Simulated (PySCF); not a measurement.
# C₅H₃O₃−: runs on many settings, part 2 of 2

PySCF 2.14.0. Atoms count from 0. The steps go on from the part before.

## Step 5: Indirect couplings: PBE0/pcseg-1 in methanol

Job settings and geometry (Å):

```
{"job": {"kind": "j", "xc": "PBE0", "basis": "pcseg-1", "solvent": "methanol"}, "charge": -1, "multiplicity": 1}
O      2.720446    -0.882328    -0.717933
C      2.144060     0.012506    -0.092429
O      2.605802     0.977223     0.532023
C      0.589331    -0.058324    -0.068661
C     -0.307546     0.783152     0.536249
C     -1.595675     0.273432     0.254142
C     -1.392325    -0.841024    -0.501877
O     -0.080752    -1.046009    -0.699603
H     -0.060082     1.654478     1.108079
H     -2.542691     0.674359     0.566768
H     -2.075143    -1.544795    -0.942721
```

Level: PBE0/pcseg-1 indirect spin-spin coupling, non-relativistic, IEF-PCM methanol.

The program printed:

```text
coarse grid: 10552 points
cycle   1  E = -417.3261013107  dE =  1.572e+00  |g| = 1.029e+00  |ddm| = 3.833e+00
cycle   2  E = -417.0795825148  dE =  2.465e-01  |g| = 1.565e+00  |ddm| = 2.958e+00
cycle   3  E = -417.5248947543  dE = -4.453e-01  |g| = 1.090e-01  |ddm| = 1.872e+00
cycle   4  E = -417.5272953015  dE = -2.401e-03  |g| = 5.223e-02  |ddm| = 1.687e-01
cycle   5  E = -417.5279005650  dE = -6.053e-04  |g| = 1.865e-02  |ddm| = 6.255e-02
cycle   6  E = -417.5279790409  dE = -7.848e-05  |g| = 3.658e-03  |ddm| = 1.746e-02
cycle   7  E = -417.5279807174  dE = -1.677e-06  |g| = 2.285e-03  |ddm| = 5.042e-03
final grid: 105784 points
cycle   8  E = -417.6063750714  dE =  9.071e-07  |g| = 1.468e-02  |ddm| = 2.848e-02
cycle   9  E = -417.6063011997  dE =  7.387e-05  |g| = 2.466e-02  |ddm| = 3.208e-02
cycle  10  E = -417.6064160898  dE = -1.149e-04  |g| = 1.734e-03  |ddm| = 2.001e-02
cycle  11  E = -417.6064167188  dE = -6.290e-07  |g| = 2.949e-04  |ddm| = 1.910e-03
cycle  12  E = -417.6064167328  dE = -1.397e-08  |g| = 1.287e-04  |ddm| = 3.720e-04
cycle  13  E = -417.6064167359  dE = -3.155e-09  |g| = 4.290e-05  |ddm| = 1.477e-04
cycle  14  E = -417.6064167363  dE = -3.650e-10  |g| = 9.954e-06  |ddm| = 4.450e-05
converged SCF energy = -417.6064167363

Indirect spin-spin couplings (Hz)
  i      j    bonds     total        FC       PSO       DSO        SD
  0 O    1 C    1      7.002    -3.087    10.234    -0.144         -
  0 O    3 C    2    -10.538   -10.208    -0.319    -0.012         -
  0 O    4 C    3     -2.118    -1.051    -1.116     0.049         -
  0 O    5 C    4     -0.346    -0.253    -0.137     0.043         -
  0 O    8 H    4      0.153     0.174    -0.221     0.200         -
  0 O    9 H    5     -0.215    -0.256    -0.134     0.176         -
  1 C    2 O    1      6.579    -3.232     9.956    -0.145         -
  1 C    3 C    1     76.553    77.568    -1.430     0.414         -
  1 C    4 C    2      4.160     3.983     0.138     0.039         -
  1 C    5 C    3      2.560     2.523     0.086    -0.049         -
  1 C    6 C    3      2.200     2.068     0.196    -0.064         -
  1 C    7 O    2     -6.889    -6.910     0.055    -0.034         -
  1 C    8 H    3      0.588     0.637    -0.105     0.056         -
  1 C   10 H    4      0.591     0.674     0.216    -0.299         -
  2 O    3 C    2    -14.725   -14.493    -0.213    -0.019         -
  2 O    4 C    3     -0.121    -0.180     0.072    -0.013         -
  2 O    5 C    4      0.234     0.223    -0.021     0.033         -
  2 O    6 C    4     -1.053    -0.623    -0.476     0.046         -
  2 O    8 H    4     -0.169    -0.126     0.084    -0.127         -
  2 O   10 H    5     -0.208    -0.176    -0.218     0.186         -
  3 C    4 C    1     80.652    88.439    -8.099     0.312         -
  3 C    5 C    2     -0.580    -0.507    -0.099     0.025         -
  3 C    6 C    2      3.482     4.035    -0.546    -0.007         -
  3 C    7 O    1     17.977    11.133     7.021    -0.177         -
  3 C    8 H    2      4.513     6.040    -1.303    -0.225         -
  3 C    9 H    3      5.455     5.765     0.215    -0.525         -
  3 C   10 H    3      3.667     4.096     0.216    -0.645         -
  4 C    5 C    1     67.111    71.635    -4.778     0.254         -
  4 C    6 C    2     -1.402    -1.356    -0.056     0.010         -
  4 C    7 O    2     -0.128    -1.367     1.232     0.006         -
  4 C    8 H    1    167.313   166.506    -0.206     1.014         -
  4 C    9 H    2      1.850     2.743    -0.507    -0.386         -
  4 C   10 H    3      4.681     5.055     0.236    -0.610         -
  5 C    6 C    1     83.045    90.481    -7.692     0.255         -
  5 C    7 O    2      0.667    -0.785     1.438     0.014         -
  5 C    8 H    2      2.576     3.436    -0.482    -0.378         -
  5 C    9 H    1    166.683   165.832    -0.057     0.909         -
  5 C   10 H    2      7.949     9.109    -0.642    -0.518         -
  6 C    7 O    1     13.245     6.537     6.857    -0.149         -
  6 C    8 H    3      6.374     6.686     0.269    -0.581         -
  6 C    9 H    2      6.893     8.277    -0.978    -0.405         -
  6 C   10 H    1    189.634   189.026    -0.423     1.031         -
  7 O    8 H    3     -1.752    -2.131     0.055     0.324         -
  7 O    9 H    3     -1.884    -2.311     0.094     0.334         -
  7 O   10 H    2    -15.645   -16.696     0.894     0.157         -
  8 H    9 H    3      2.327     2.694     0.623    -0.989         -
  8 H   10 H    4     -0.391     0.492     1.387    -2.270         -
  9 H   10 H    3      1.289     1.814     0.685    -1.211         -
```

Run time: 9.2 s. Hardware: 1 thread of Intel Xeon 6975P-C, shared host; peak memory 0.71 GiB.

The basis is not made for couplings: without tight functions at the nuclei these values are rough.

A choice of the couplings up to four bonds, sorted by the number of bonds, with means over like pairs; isotopes 13C, 1H, 17O:

```tsv
pair	bonds	J (Hz)	Fermi contact (Hz)	dihedral (°)
C6–H10	1	189.6	189.0	–
C4–H8	1	167.3	166.5	–
C5–H9	1	166.7	165.8	–
C5–C6	1	83.0	90.5	–
C3–C4	1	80.7	88.4	–
C1–C3	1	76.6	77.6	–
C4–C5	1	67.1	71.6	–
C3–O7	1	18.0	11.1	–
C6–O7	1	13.2	6.5	–
O7–H10	2	-15.6	-16.7	–
O0–C3	2	-12.6	-12.4	–
C5–H10	2	7.9	9.1	–
C6–H9	2	6.9	8.3	–
C1–O7	2	-6.9	-6.9	–
C3–H8	2	4.5	6.0	–
C1–C4	2	4.2	4.0	–
C3–C6	2	3.5	4.0	–
C5–H8	2	2.6	3.4	–
C6–H8	3	6.4	6.7	180
C3–H9	3	5.5	5.8	180
C4–H10	3	4.7	5.1	-180
C3–H10	3	3.7	4.1	180
C1–C5	3	2.6	2.5	-180
H8–H9	3	2.3	2.7	0
C1–C6	3	2.2	2.1	180
O7–H9	3	-1.9	-2.3	-180
O7–H8	3	-1.8	-2.1	-180
```

The spin-dipole term was not solved, so all couplings lack that part.

The response was solved for the nuclei of C, H alone, so couplings that need other nuclei can be missing.

Quadrupole couplings from the field gradients of the same density:

```tsv
atom	isotope	eQq/h (MHz)	η
O0	17O	8.248	0.47
O7	17O	-8.246	0.00
O2	17O	7.888	0.57
```

Joined with the shifts from before (BP86/aug-cc-pVDZ, unscaled), the couplings predict the line list below for 400 MHz.

¹H NMR δ 7.38 (d, J = 1.3 Hz, 1H), 6.84 (d, J = 2.3 Hz, 1H), 6.38 (dd, J = 2.3, 1.3 Hz, 1H).

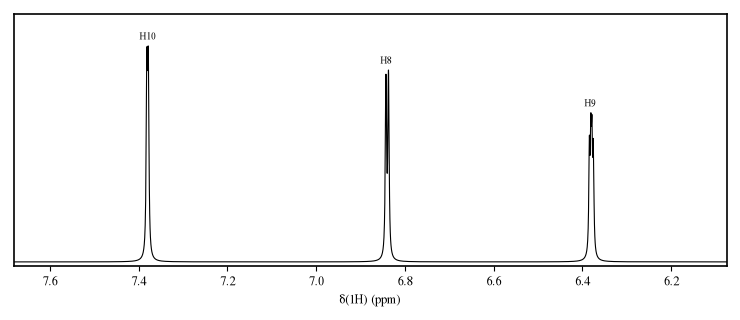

Simulated proton spectrum at 400 MHz, by exact diagonalisation of each spin system; lines 1.2 Hz wide, exchangeable protons uncoupled.

## Step 6: Ultraviolet spectrum: HCTH407/def2-SVPD

Settings changed since step 5:

```diff
@@ -1,2 +1,2 @@
-{"job": {"kind": "j", "xc": "PBE0", "basis": "pcseg-1", "solvent": "methanol"}, "charge": -1, "multiplicity": 1}
+{"job": {"kind": "uv", "xc": "HCTH407", "basis": "def2-SVPD", "nstates": 1, "ntriplets": 5, "tda": false}, "charge": -1, "multiplicity": 1}
 O      2.720446    -0.882328    -0.717933
```

Level: TDDFT HCTH407/def2-SVPD, vertical, gas phase, core orbitals frozen in the response.

The program printed:

```text
coarse grid: 10552 points
cycle   1  E = -417.2780049299  dE =  1.464e+00  |g| = 1.231e+00  |ddm| = 7.577e+00
cycle   2  E = -407.5806611702  dE =  9.697e+00  |g| = 4.084e+00  |ddm| = 2.291e+02
cycle   3  E = -416.3551722463  dE = -8.775e+00  |g| = 1.904e+00  |ddm| = 2.290e+02
cycle   4  E = -417.5406597871  dE = -1.185e+00  |g| = 4.148e-01  |ddm| = 2.219e+00
cycle   5  E = -417.5691674566  dE = -2.851e-02  |g| = 3.719e-01  |ddm| = 1.427e+00
cycle   6  E = -417.6004612937  dE = -3.129e-02  |g| = 1.101e-01  |ddm| = 8.035e-01
cycle   7  E = -417.6014701130  dE = -1.009e-03  |g| = 9.695e-02  |ddm| = 4.060e-01
cycle   8  E = -417.6036559674  dE = -2.186e-03  |g| = 2.112e-02  |ddm| = 1.697e-01
cycle   9  E = -417.6037124059  dE = -5.644e-05  |g| = 1.318e-02  |ddm| = 5.519e-02
cycle  10  E = -417.6037475727  dE = -3.517e-05  |g| = 4.698e-03  |ddm| = 2.791e-02
cycle  11  E = -417.6037508190  dE = -3.246e-06  |g| = 2.461e-03  |ddm| = 1.094e-02
final grid: 105784 points
cycle  12  E = -417.6906998246  dE = -5.490e-05  |g| = 1.312e-02  |ddm| = 2.980e-01
cycle  13  E = -417.6905139579  dE =  1.859e-04  |g| = 3.280e-02  |ddm| = 7.560e-02
cycle  14  E = -417.6907264025  dE = -2.124e-04  |g| = 5.559e-03  |ddm| = 6.352e-02
cycle  15  E = -417.6907329344  dE = -6.532e-06  |g| = 1.105e-03  |ddm| = 1.026e-02
cycle  16  E = -417.6907331494  dE = -2.150e-07  |g| = 4.078e-04  |ddm| = 2.244e-03
cycle  17  E = -417.6907331888  dE = -3.941e-08  |g| = 1.393e-04  |ddm| = 9.608e-04
cycle  18  E = -417.6907331936  dE = -4.797e-09  |g| = 3.117e-05  |ddm| = 2.584e-04
cycle  19  E = -417.6907331938  dE = -1.952e-10  |g| = 1.362e-05  |ddm| = 8.530e-05
converged SCF energy = -417.6907331938

Static polarisability (au): isotropic 79.667, principal 48.024 83.975 107.003

Singlet excitations
state   eV       nm        f      main configurations
  1   3.2349    383.3   0.00000   H->L 1.00

Triplet excitations (Tamm-Dancoff, eV): 3.1460 3.3901 3.5775 3.6781 3.8423
```

Wall time 24 s (1 thread of Intel Xeon 6975P-C, shared host); peak memory 0.61 GiB.

The orbitals next to the gap, with their largest atomic shares:

```tsv
orbital	eV	atoms
HOMO−3	-1.73	C6 25 %, C3 24 %, C4 18 %
HOMO−2	-1.14	O2 46 %, O0 41 %, C1 12 %
HOMO−1	-0.78	O2 44 %, O0 28 %, C1 12 %
HOMO	-0.46	O0 53 %, O2 36 %, C1 7 %
LUMO	2.74	C6 19 %, O7 18 %, C3 18 %
LUMO+1	3.10	C5 22 %, C6 22 %, H9 20 %
LUMO+2	3.79	H10 21 %, H9 18 %, H8 12 %
```

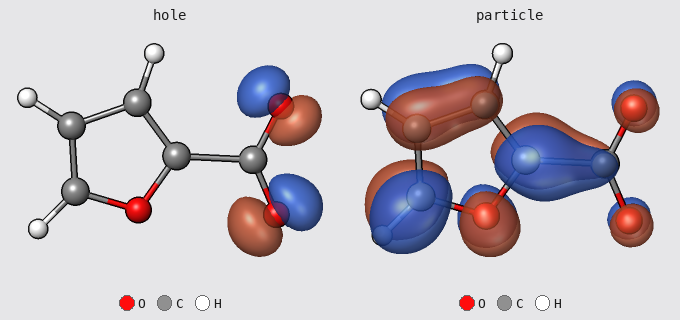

Leading natural transition orbitals of singlet state 1: the electron leaves the hole (left) for the particle orbital (right).

Further results of this job:

```tsv
property	computed
polarisability (Å³)	11.81
HOMO–LUMO gap (eV)	3.20
−ε(HOMO) (eV)	0.46
```

## Step 7: Comparing the runs: NMR shifts

Isotropic shieldings (ppm) of some atoms, chosen among heavy atoms and hydrogens apart, means over like atoms, with basis size and wall time:

```tsv
run	C3	C1	C6	H10	H8	O0	O7	functions	time
BP86/aug-cc-pVDZ	31.6	40.7	66.6	24.46	25.00	43.9	44.9	211	31 s
BLYP/cc-pVDZ in chloroform	33.7	44.6	62.5	24.70	25.40	49.0	52.1	127	9.2 s
wB97X-D/pcSseg-1	12.5	24.6	47.5	24.90	25.25	18.3	26.1	151	12 s
```

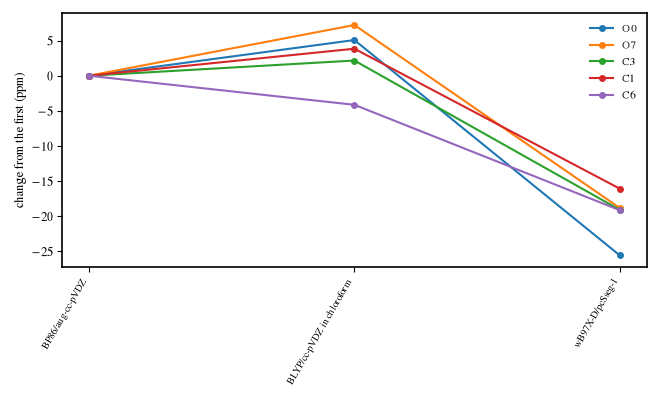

How five of the tabulated atoms move from run to run.

## Step 8: Outcome

What follows sums up all 2 parts.

| quantity | value |
| --- | --- |
| ¹³C shifts against TMS (BP86/aug-cc-pVDZ) | 162.0, 152.9, 127.0, 103.4, 103.4 ppm |
| ¹H shifts against TMS (BP86/aug-cc-pVDZ) | 7.38, 6.84, 6.38 ppm |
| ¹⁷O shifts against H2O (BP86/aug-cc-pVDZ, means over atoms taken as alike) | 291.5, 290.5 ppm |
| largest coupling of the table (PBE0/pcseg-1) | ¹J(C,H) C6–H10, 189.6 Hz |
| lowest singlet (HCTH407/def2-SVPD) | 3.23 eV (383 nm), f = 0.000 |
| lowest triplet | 3.15 eV |
| range of the shielding of O0 | 18.3 to 49.0 ppm |

In words: Single values in the summary come from the first run of each kind that ended normally (BP86/aug-cc-pVDZ; PBE0/pcseg-1; HCTH407/def2-SVPD), which need not be the best level. NICS(1)zz of -26 ppm above the planar ring from C3 marks a diatropic (aromatic) ring current. Of the pairs tabulated at PBE0/pcseg-1, C6–H10 couples most strongly (189.6 Hz; Fermi contact 189.0 Hz). Couplings across rotatable bonds belong to this one conformer; where others are populated, the observed values are averages. The first singlet state (HOMO→LUMO 1.00) lies at 3.23 eV and is dark. The lowest triplet lies 0.09 eV below the lowest singlet (triplets in Tamm-Dancoff, singlets in full TDDFT). The lowest singlet lies above −ε(HOMO); no detachment energy was computed, so the anion's states may not be bound. Across the 3 runs the shielding of O0 (with its like atoms) moves most, between 18.3 (wB97X-D/pcSseg-1) and 49.0 ppm (BLYP/cc-pVDZ in chloroform). Couplings from bases without tight functions are rough.
